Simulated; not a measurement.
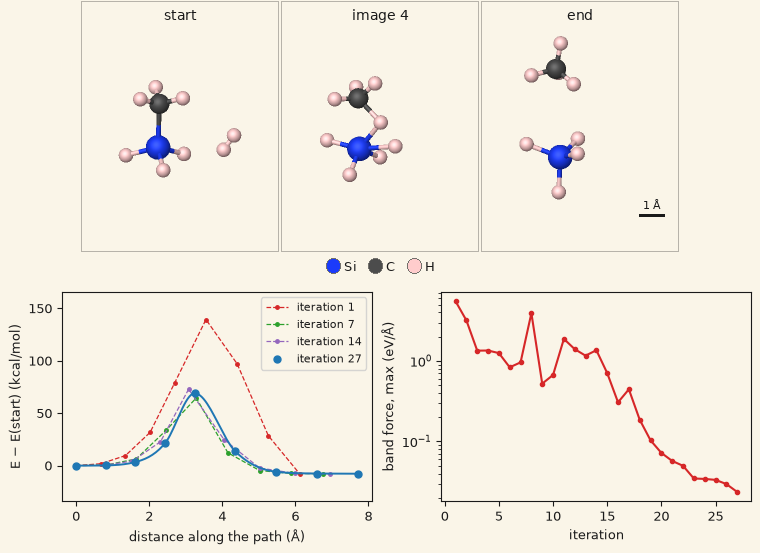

A search for the minimum-energy path of CH₈Si, made up of CH$_{6}$Si and H$_{2}$ by the nudged elastic band. Images are numbered from 0 (start) to 8 (end). The plot follows the band through its iterations. A ball-and-stick model, seen from a free direction.

These are results of RKS PBE-D4/6-31G*, not measurements. Set-up: 7 movable images; climbing image; force threshold 0.03 eV/Å; iteration limit 60; starting path through a guess of the saddle point.

**Judge this run.**

The result is final at these settings. The band converged in 27 iterations. The largest component of the band force went from 5.5 to 0.024 eV/Å. The climbing image converged on the top of the path. Its vibrational analysis gives one imaginary mode (1622i cm⁻¹), as a transition state must have. The first iteration put the highest image at 139.4 kcal/mol. The energy climbs by 69.0 kcal/mol to image 4 and then falls by 76.7 kcal/mol, so the end point sits at −7.7 kcal/mol.

Limits of the set-up: the start holds two separate molecules, 2.8 Å apart at their closest, whose relative position is a soft coordinate.

The run took 4.7 min on 1 thread of Arm Neoverse V1 (shared host), peak memory 0.1 GiB.
